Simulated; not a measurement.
# SbSe3: a trial structure relaxed

Where does SbSe3 go from the start given, Cu3Au (L1_2) type (Pm-3m, No. 221)?

Method: DFT PBE, scalar-relativistic, plane waves, PAW.

## Step 1: Starting point

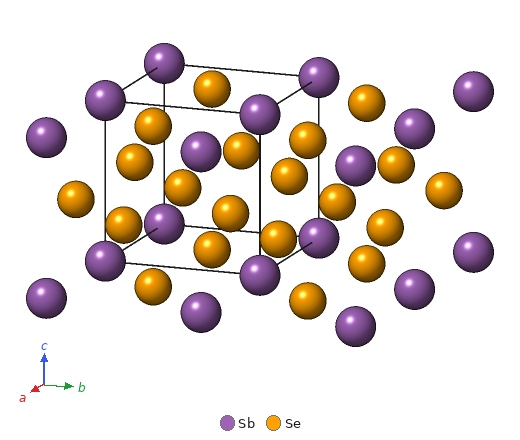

The starting structure, seen slightly off an axis (antimony purple, selenium orange). 2×2×1 cells are drawn. Atoms on the faces are drawn again on the opposite ones.

As a file:

```
CELL_PARAMETERS angstrom
4.70018 0.00000 0.00000
0.00000 4.70018 0.00000
0.00000 0.00000 4.70018
ATOMIC_POSITIONS crystal
Sb 0.00000 0.00000 0.00000
Se 0.00000 0.50000 0.50000
Se 0.50000 0.00000 0.50000
Se 0.50000 0.50000 0.00000
```

## Step 2: Quick check of gap, pressure and forces

File input.yaml:

```yaml
crystal:
  lattice:
    - [4.7001771754, 0.0, 0.0]
    - [0.0, 4.7001771754, 0.0]
    - [0.0, 0.0, 4.7001771754]
  atoms:
    - { symbol: Sb, position: [0.0, 0.0, 0.0] }
    - { symbol: Se, position: [0.0, 0.5, 0.5] }
    - { symbol: Se, position: [0.5, 0.0, 0.5] }
    - { symbol: Se, position: [0.5, 0.5, 0.0] }
basis:
  ecutwfc: 420
kpoints:
  mp_grid: { grid: [4, 4, 4] }
hamiltonian:
  xc: pbe
scf:
  occupations: { method: gaussian, width: 0.1 }
  lower_state_search: "off"
output:
  forces: true
  stress: true
  eigenvalues: true
```

On the command line:

```sh
$ dft run input.yaml --threads 1 --pin off --max-ram 2560MiB --backend cpu --events-out ev --progress --plain --runs-dir out
```

Log, shortened:

```text
[...]
SCF converged after 8 iterations
Free energy (F): -22889.396952 eV
[...]
E sigma→0 (E₀):  -22889.386234 eV
Entropy (-TS):   -0.021437 eV (-5.359 meV/atom)
Fermi energy:    8.517873 eV
[...]
--- Forces (eV/Å), atoms counted from 1 ---
  atom   1  Sb    -0.00000000    -0.00000000     0.00000000
  atom   2  Se     0.00000000    -0.00000000     0.00000000
  atom   3  Se     0.00000000    -0.00000000     0.00000000
  atom   4  Se     0.00000000     0.00000000     0.00000000
[...]
--- Stress (GPa, compression-positive) ---
       -6.676991       0.000000       0.000000
        0.000000      -6.676991       0.000000
        0.000000      -0.000000      -6.676991
  P = ⅓ Tr σ = -6.6770 GPa (-66.770 kbar)
--- Band table (eV; the first three rows and the last of 10) ---
[...]
```

Run time: 2.7 s. Hardware: 1 thread of Arm Neoverse V1, shared host; peak memory 0.35 GiB.

The probe gives pressure -6.7 GPa, largest force 0.00 eV/Å, gap on this mesh none (metal). Stress or forces are large, so a loose relaxation on a coarse mesh comes first.

## Step 3: Rough relaxation on the coarse mesh

Changes to input.yaml since step 2:

```diff
@@ -23 +23,6 @@
   eigenvalues: true
+relax:
+  adjacent_minimum: "off"
+  f_tol: 0.04
+  max_steps: 70
+  cell: { stress_tol: 0.4 }
```

On the command line:

```sh
$ dft run input.yaml --threads 1 --pin off --max-ram 2560MiB --backend cpu --events-out ev --progress --plain --runs-dir out
```

Log:

```text
Warning: RAYON_NUM_THREADS=1 ignored (pool sized by the plan → 1); use --threads N
Engine: dft, aarch64-unknown-linux-gnu
Pseudopotentials: kind: paw
Pseudopotential: Sb, paw, valence charge 15, recommended cutoff 420 eV (normal), Sb.paw
Pseudopotential: Se, paw, valence charge 16, recommended cutoff 420 eV (normal), Se.paw
Functional definition: PBE
  parameter kappa = 0.804
  parameter beta = 0.06672455060314922
  exchange = pbe_x(kappa = kappa, mu = beta*pi^2/3)
  correlation = pbe_c(beta = beta)
Crystal: 4 atoms, lattice volume = 103.835 Å³
Basis set: ecut = 420 eV, 2007 PW (Γ), exchange–correlation on 64×64×64 points (8 copies of the dense FFT grid, shifted against one another)
Bands: 38, of which v1, the nominal top of the filled ones, is band 32 counted from 1 (31 counted from 0)
Symmetry: 48 space group operations
Space group: Pm-3m (ITA 221), of the structure as read, at distance tolerance 4.7e-5 Å
k-points: 10 of 64
Non-local potential: Sb, projectors of the file, l = 0: 2, l = 1: 2, l = 2: 2, l = 3: 2
Non-local potential: Se, projectors of the file, l = 0: 2, l = 1: 2, l = 2: 3, l = 3: 1
PAW form: soft (Blöchl's): semilocal exchange-correlation on the pseudo side does not see the compensation charge
PAW one-centre angular grid: Sb, 590 points (default); XC on 64 Gauss nodes
PAW one-centre angular grid: Se, 590 points (default); XC on 64 Gauss nodes
Initial density: superposition of atomic densities (neutral atoms: chi_scale 0, normalization atom), corrected by the library's trained network
Initial wavefunctions: pseudopotential atomic-orbital guess
Functional: x = pbe(κ = 0.804, μ = 0.2195149727645171), c = pbe(β = 0.06672455060314922)
SCF iter   1: F=—  HF=-22889.401845 eV  |F-HF|=—  |Δ(HF+E_count)|=         —  Δρ=3.66e-3  dr2=1.43e-2  ethr=1.77e-3  ⟨swp⟩=7.4  Hψ=1528  notcnv=0
preconditioner: auto → Kerker (q_TF=auto, 2.510 Å⁻¹)  [metal: Δε(μ)=0.045 eV  Ē_g=8.747 eV  σ=0.100 eV  W_gap=0.24  n_scr=26 (ndim 8)  ℏωp=17.5 eV  f_vac=0.000  D(μ)=4.40/eV (n_scr^D=32)]
SCF iter   2: F=—  HF=-22889.398419 eV  |F-HF|=—  |Δ(HF+E_count)|=   3.43e-3  Δρ=2.02e-3  dr2=5.45e-3  ethr=2.27e-5  ⟨swp⟩=1.9  Hψ=481  notcnv=0
SCF iter   3: F=—  HF=-22889.397177 eV  |F-HF|=—  |Δ(HF+E_count)|=   1.24e-3  Δρ=3.89e-4  dr2=2.73e-4  ethr=8.65e-6  ⟨swp⟩=2.0  Hψ=478  notcnv=0  defer=1
SCF iter   4: F=—  HF=-22889.397117 eV  |F-HF|=—  |Δ(HF+E_count)|=   6.06e-5  Δρ=2.03e-4  dr2=1.05e-4  ethr=4.34e-7  ⟨swp⟩=2.6  Hψ=692  notcnv=0  defer=1
SCF iter   5: F=—  HF=-22889.397106 eV  |F-HF|=—  |Δ(HF+E_count)|=   1.14e-5  Δρ=7.88e-5  dr2=1.15e-5  ethr=1.66e-7  ⟨swp⟩=2.4  Hψ=651  notcnv=0  defer=1
SCF iter   6: F=—  HF=-22889.396951 eV  |F-HF|=—  |Δ(HF+E_count)|=   1.54e-4  Δρ=3.81e-5  dr2=2.18e-6  ethr=1.83e-8  ⟨swp⟩=2.1  Hψ=677  notcnv=0  defer=1
SCF iter   7: F=—  HF=-22889.396952 eV  |F-HF|=—  |Δ(HF+E_count)|=   1.02e-6  Δρ=1.14e-5  dr2=1.24e-7  ethr=3.45e-9  ⟨swp⟩=2.0  Hψ=680  notcnv=0  defer=1
SCF iter   8: F=-22889.396952 eV  HF=-22889.396952 eV  |F-HF|=2.92e-9  |Δ(HF+E_count)|=   1.45e-7  Δρ=3.04e-6  dr2=7.98e-9  ethr=1.59e-10  ⟨swp⟩=8.1  Hψ=1536  notcnv=0
SCF 1 converged in 8 iterations: F = -22889.396952 eV  dr2 = 7.98e-9
relax step   1: F+E_penalty+E_count = -22889.39695245 eV  Δ(F+E_penalty+E_count) = +0.000e0 eV  max|allowed force component| = 5.851e-30 eV/Å  Δτ_max = 0.0000 Å  P = -6.677 GPa  Ω = 103.835 Å³  (8 SCF iters, dr2 threshold 1.00e-7 eV, accepted)
Crystal: 4 atoms, lattice volume = 89.247 Å³
Basis set: ecut = 420 eV, 1743 PW (Γ), exchange–correlation on 64×64×64 points (8 copies of the dense FFT grid, shifted against one another)
Initial density: handed on by an earlier stage of this run
Initial wavefunctions: those handed on with the density
iter 1 solved again at ethr=9.45e-5 eV; its pass at ethr=3.10e-3 eV (dr2=5.95e-2 eV) is discarded
SCF iter   1: F=—  HF=-22889.736766 eV  |F-HF|=—  |Δ(HF+E_count)|=         —  Δρ=4.22e-3  dr2=5.72e-2  ethr=9.45e-5  ⟨swp⟩=1.0  Hψ=1791  notcnv=0
preconditioner: auto → Kerker (q_TF=auto, 2.574 Å⁻¹)  [metal: Δε(μ)=0.057 eV  Ē_g=9.421 eV  σ=0.100 eV  W_gap=0.30  n_scr=26 (ndim 8)  ℏωp=18.9 eV  f_vac=0.000  D(μ)=4.83/eV (n_scr^D=32)]
SCF iter   2: F=—  HF=-22889.726642 eV  |F-HF|=—  |Δ(HF+E_count)|=   1.01e-2  Δρ=2.54e-3  dr2=2.12e-2  ethr=9.08e-5  ⟨swp⟩=1.4  Hψ=384  notcnv=0
SCF iter   3: F=—  HF=-22889.720629 eV  |F-HF|=—  |Δ(HF+E_count)|=   6.01e-3  Δρ=6.05e-4  dr2=7.41e-4  ethr=3.36e-5  ⟨swp⟩=2.0  Hψ=478  notcnv=0
SCF iter   4: F=—  HF=-22889.720466 eV  |F-HF|=—  |Δ(HF+E_count)|=   1.62e-4  Δρ=2.72e-4  dr2=1.06e-4  ethr=1.18e-6  ⟨swp⟩=2.4  Hψ=660  notcnv=0
SCF iter   5: F=—  HF=-22889.720415 eV  |F-HF|=—  |Δ(HF+E_count)|=   5.13e-5  Δρ=1.21e-4  dr2=1.76e-5  ethr=1.68e-7  ⟨swp⟩=2.0  Hψ=690  notcnv=0
SCF iter   6: F=—  HF=-22889.720415 eV  |F-HF|=—  |Δ(HF+E_count)|=   1.27e-7  Δρ=4.25e-5  dr2=1.83e-6  ethr=2.79e-8  ⟨swp⟩=2.1  Hψ=673  notcnv=0
SCF iter   7: F=-22889.720416 eV  HF=-22889.720416 eV  |F-HF|=4.00e-8  |Δ(HF+E_count)|=   8.66e-7  Δρ=1.13e-5  dr2=1.47e-7  ethr=6.35e-10  ⟨swp⟩=6.5  Hψ=1600  notcnv=0
SCF 2 converged in 7 iterations: F = -22889.720416 eV  dr2 = 1.47e-7
relax step   2: F+E_penalty+E_count = -22889.72041622 eV  Δ(F+E_penalty+E_count) = -3.235e-1 eV  max|allowed force component| = 1.249e-30 eV/Å  Δτ_max = 0.0000 Å  P = +0.730 GPa  Ω = 89.247 Å³  energy of the carried Pulay correction = +1.619e-3 eV  (7 SCF iters, dr2 threshold 4.00e-7 eV, accepted)
Crystal: 4 atoms, lattice volume = 90.498 Å³
Basis set: ecut = 420 eV, 1791 PW (Γ), exchange–correlation on 64×64×64 points (8 copies of the dense FFT grid, shifted against one another)
iter 1 solved again at ethr=1.00e-6 eV; its pass at ethr=3.10e-3 eV (dr2=6.31e-4 eV) is discarded
SCF iter   1: F=—  HF=-22889.722487 eV  |F-HF|=—  |Δ(HF+E_count)|=         —  Δρ=4.17e-4  dr2=5.69e-4  ethr=1.00e-6  ⟨swp⟩=2.0  Hψ=1726  notcnv=0
preconditioner: auto → Kerker (q_TF=auto, 2.568 Å⁻¹)  [metal: Δε(μ)=0.065 eV  Ē_g=9.382 eV  σ=0.100 eV  W_gap=0.35  n_scr=26 (ndim 8)  ℏωp=18.7 eV  f_vac=0.000  D(μ)=4.60/eV (n_scr^D=32)]
SCF iter   2: F=—  HF=-22889.722389 eV  |F-HF|=—  |Δ(HF+E_count)|=   9.81e-5  Δρ=2.55e-4  dr2=2.17e-4  ethr=9.03e-7  ⟨swp⟩=1.3  Hψ=383  notcnv=0
SCF iter   3: F=—  HF=-22889.722283 eV  |F-HF|=—  |Δ(HF+E_count)|=   1.06e-4  Δρ=6.86e-5  dr2=8.83e-6  ethr=3.44e-7  ⟨swp⟩=2.0  Hψ=446  notcnv=0
SCF iter   4: F=—  HF=-22889.722281 eV  |F-HF|=—  |Δ(HF+E_count)|=   2.20e-6  Δρ=2.93e-5  dr2=1.25e-6  ethr=1.40e-8  ⟨swp⟩=2.0  Hψ=542  notcnv=0
SCF iter   5: F=-22889.722281 eV  HF=-22889.722281 eV  |F-HF|=1.31e-7  |Δ(HF+E_count)|=   4.44e-8  Δρ=1.02e-5  dr2=1.31e-7  ethr=6.35e-10  ⟨swp⟩=5.8  Hψ=1606  notcnv=0
SCF 3 converged in 5 iterations: F = -22889.722281 eV  dr2 = 1.31e-7
relax step   3: F+E_penalty+E_count = -22889.72228080 eV  Δ(F+E_penalty+E_count) = -1.865e-3 eV  max|allowed force component| = 1.635e-30 eV/Å  Δτ_max = 0.0000 Å  P = -0.202 GPa  Ω = 90.498 Å³  energy of the carried Pulay correction = +1.470e-3 eV  (5 SCF iters, dr2 threshold 4.00e-7 eV, accepted)
Initial wavefunctions: pseudopotential atomic-orbital guess (no wavefunctions were taken with the density)
iter 1 solved again at ethr=5.09e-8 eV; its pass at ethr=3.10e-3 eV (dr2=3.21e-5 eV) is discarded
SCF iter   1: F=—  HF=-22889.720702 eV  |F-HF|=—  |Δ(HF+E_count)|=         —  Δρ=9.19e-5  dr2=9.92e-7  ethr=5.09e-8  ⟨swp⟩=3.1  Hψ=2454  notcnv=0
preconditioner: auto → Kerker (q_TF=auto, 2.568 Å⁻¹)  [metal: Δε(μ)=0.064 eV  Ē_g=9.379 eV  σ=0.100 eV  W_gap=0.34  n_scr=26 (ndim 8)  ℏωp=18.7 eV  f_vac=0.000  D(μ)=4.60/eV (n_scr^D=32)]
SCF iter   2: F=—  HF=-22889.720661 eV  |F-HF|=—  |Δ(HF+E_count)|=   4.11e-5  Δρ=5.18e-5  dr2=5.15e-7  ethr=1.57e-9  ⟨swp⟩=2.0  Hψ=695  notcnv=0
SCF iter   3: F=—  HF=-22889.720662 eV  |F-HF|=—  |Δ(HF+E_count)|=   1.12e-6  Δρ=1.99e-5  dr2=1.14e-7  ethr=8.17e-10  ⟨swp⟩=2.2  Hψ=478  notcnv=0
SCF iter   4: F=—  HF=-22889.720662 eV  |F-HF|=—  |Δ(HF+E_count)|=   1.61e-7  Δρ=2.96e-6  dr2=9.88e-9  ethr=1.81e-10  ⟨swp⟩=2.0  Hψ=535  notcnv=0
SCF iter   5: F=-22889.720662 eV  HF=-22889.720662 eV  |F-HF|=2.40e-10  |Δ(HF+E_count)|=   1.09e-9  Δρ=7.94e-7  dr2=1.04e-9  ethr=4.06e-12  ⟨swp⟩=5.1  Hψ=1421  notcnv=0
SCF 4 converged in 5 iterations: F = -22889.720662 eV  dr2 = 1.04e-9
relax step   4: F+E_penalty+E_count = -22889.72066223 eV  Δ(F+E_penalty+E_count) = +1.619e-3 eV  max|allowed force component| = 7.067e-31 eV/Å  Δτ_max = 0.0000 Å  P = -0.202 GPa  Ω = 90.498 Å³  stress off target by 2.02e-1 GPa  SCF on the basis re-selected at this cell (its energy is not comparable with the rows above)  (5 SCF iters)
basis re-selected at this cell: Δ(F+E_penalty+E_count) = +1.619e-3 eV, ΔP = +0.000 GPa vs the last step (what re-selecting the basis moved, of the pressure what is left beyond the Pulay correction that the steps carried, after the strain that the cell walked since its last selection, with what the two solves' SCF thresholds leave and, on support functions, any second-order correction that the steps lacked; it is no measure of the basis error at this ecutwfc). This SCF's stress stands 2.02e-1 GPa from its target on what of the cell is left free (relax.cell.stress_tol is 4.00e-1 GPa) and its largest allowed force component is 7.07e-31 eV/Å (relax.f_tol is 4.00e-2 eV/Å): within both
SCF converged after 5 iterations
Free energy (F): -22889.720662 eV
Harris-Foulkes:  -22889.720662 eV  (|F-HF|=2.40e-10)
Internal energy: -22889.697671 eV  (E = F + TS)
E sigma→0 (E₀):  -22889.709167 eV
Entropy (-TS):   -0.022991 eV (-5.748 meV/atom)
Fermi energy:    10.673042 eV
--- Per-component energies (eV) ---
  E_band       = -1198.215736
  E_kinetic    = 556.049890
  E_local      = -7828.121394  (includes V_loc(G=0)·N_el)
  E_nonlocal   = -1422.783416
  E_hartree    = 3861.517324
  E_xc         = -448.716566
  E_vxc        = -387.644145  (∫ρ·V_xc dr)
  E_paw        = -10309.413933  (= ΣΔE_a)
  E_vpaw       = 161.251116  (= ΣTr[D̂ρ^β])
  E_aug_tail   = -0.001777  (compensation charges beyond the density's cutoff)
  E_ewald      = -7298.227798
  E_smearing   = -0.022991  (= −TS)
  E_closure    = -0.000000  (closes the sum)
  Σ components = -22889.720662   (vs F -22889.720662, Δ=0.00e0)
--- Forces (eV/Å), atoms counted from 1 ---
  atom   1  Sb    -0.00000000    -0.00000000     0.00000000
  atom   2  Se     0.00000000     0.00000000     0.00000000
  atom   3  Se     0.00000000    -0.00000000    -0.00000000
  atom   4  Se     0.00000000     0.00000000     0.00000000
  max |Σ_I F_I| component: 8.55e-31 eV/Å
--- Stress (GPa, compression-positive) ---
       -0.201760      -0.000000      -0.000000
       -0.000000      -0.201760      -0.000000
       -0.000000      -0.000000      -0.201760
  P = ⅓ Tr σ = -0.2018 GPa (-2.018 kbar)
--- Band table (eV; the first three rows and the last of 10) ---
  k-point 0: bands = ["-37.3794", "-37.3749", "-37.3749", "-37.3615", "-37.3615", "-37.3615", "-37.3522", "-37.3522", "-37.3522", "-37.3023", "-37.3023", "-37.3016", "-37.3016", "-37.3016", "-37.2975", "-18.8397", "-18.8397", "-18.8350", "-18.8350", "-18.8350", "-4.4138", "-0.9489", "-0.9489", "2.7709", "5.3783", "5.3783", "5.3783", "9.6517", "9.6517", "9.6517", "10.6948", "10.6948", "10.6948", "14.6199", "14.6199", "14.6199", "15.2193", "15.2193"]
  k-point 1: bands = ["-37.3788", "-37.3754", "-37.3749", "-37.3615", "-37.3602", "-37.3602", "-37.3536", "-37.3536", "-37.3523", "-37.3023", "-37.3017", "-37.3016", "-37.3016", "-37.3016", "-37.2981", "-18.8396", "-18.8384", "-18.8354", "-18.8354", "-18.8350", "-4.0571", "-1.6138", "-0.9064", "2.2688", "5.8100", "5.8100", "7.0858", "8.8235", "8.8235", "8.9717", "9.8109", "10.6310", "10.6310", "12.9577", "13.6595", "13.6595", "16.3746", "16.9109"]
  k-point 2: bands = ["-37.3779", "-37.3763", "-37.3749", "-37.3615", "-37.3569", "-37.3569", "-37.3569", "-37.3569", "-37.3522", "-37.3023", "-37.3016", "-37.3016", "-37.3016", "-37.3007", "-37.2991", "-18.8395", "-18.8371", "-18.8359", "-18.8359", "-18.8349", "-3.2868", "-2.6917", "-0.8627", "2.0933", "6.9079", "6.9079", "7.2218", "7.2218", "8.4515", "8.8522", "10.0611", "10.3687", "11.1091", "11.1091", "12.6705", "12.6705", "18.0890", "18.2666"]
  k-point 9: bands = ["-37.3765", "-37.3765", "-37.3765", "-37.3575", "-37.3575", "-37.3575", "-37.3563", "-37.3563", "-37.3563", "-37.3033", "-37.3008", "-37.3008", "-37.3005", "-37.3005", "-37.3005", "-18.8369", "-18.8369", "-18.8369", "-18.8356", "-18.8356", "-1.9541", "-1.9541", "-1.9541", "1.7817", "4.5218", "4.5218", "4.5218", "4.6410", "11.9070", "11.9070", "11.9070", "12.0719", "12.0719", "14.5969", "14.5969", "14.5969", "18.5218", "18.5218"]
--- Relaxed structure (3 steps of the walk, 3 accepted, 1 SCFs on fresh bases) ---
  F+E_penalty+E_count = -22889.72066223 eV   max|allowed force component| = 7.067e-31 eV/Å   (the final SCF, on the basis selected at the relaxed cell)
  cell:  # Å, volume = 90.4981 Å³
    - [4.48965716169118, 1.6691392851356043e-33, 1.925929944387236e-33]
    - [1.5407439555097887e-33, 4.48965716169118, 3.209883240645393e-35]
    - [1.6691392851356043e-33, 3.209883240645393e-35, 4.48965716169118]
  atoms:
    - { symbol: Sb, position: [-2.902444581056694e-35, 2.0674582263955533e-36, 1.707320341797513e-36] }
    - { symbol: Se, position: [2.560980512696604e-35, 0.5, 0.5] }
    - { symbol: Se, position: [0.5, 7.86967970047879e-37, 0.5] }
    - { symbol: Se, position: [0.5, 0.5, 1.707320341797994e-36] }
```

Run time: 10 s. Hardware: 1 thread of Arm Neoverse V1, shared host; peak memory 0.36 GiB.

Relaxation path:

| step | energy from step 1 (eV/cell) | largest force component (eV/Å) | pressure (GPa) | volume (Å³) |
| --- | --- | --- | --- | --- |
| 1 | 0.0000 | 0.0000 | -6.68 | 103.83 |
| 2 | -0.3235 | 0.0000 | 0.73 | 89.25 |
| 3 | -0.3253 | 0.0000 | -0.20 | 90.50 |
| 4 | -0.3237 | 0.0000 | -0.20 | 90.50 |

Step 1 is the start. Step 4 repeats the geometry before it on a plane-wave basis chosen anew for that cell, so its energy need not be comparable with the rows above.

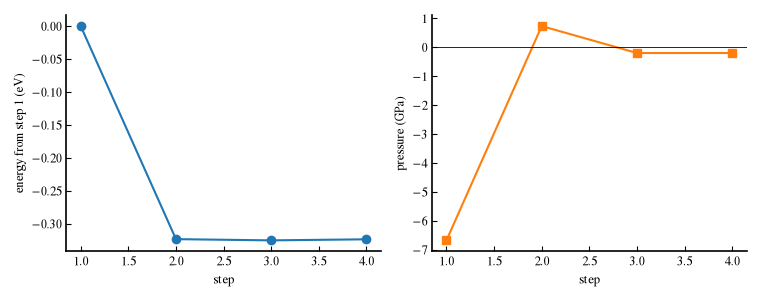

Energy and pressure along the relaxation.

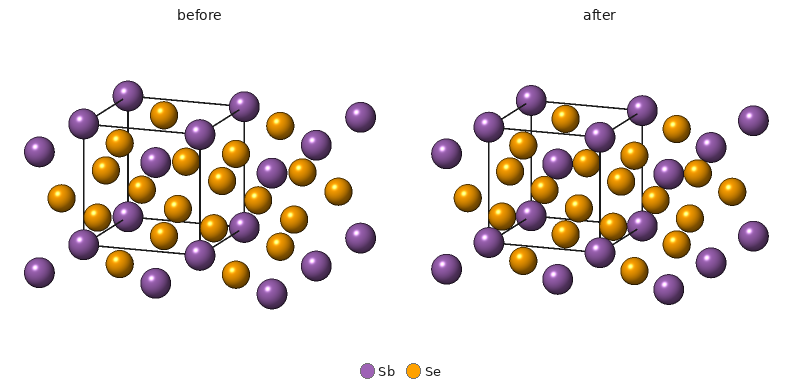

Before and after, at one scale.

|  | before | after | change |
| --- | --- | --- | --- |
| a (Å) | 4.700 | 4.490 | -4.5 % |
| b (Å) | 4.700 | 4.490 | -4.5 % |
| c (Å) | 4.700 | 4.490 | -4.5 % |
| volume (Å³/atom) | 25.96 | 22.62 | -12.8 % |
| shortest distance (Å) | 3.324 | 3.175 | -4.5 % |
| space group (0.01 Å) | Pm-3m | Pm-3m | same |

Forces and stress were held to the start's 48 operations: a distortion of lower symmetry was not tested.

(Part 1 of 2 ends here.)
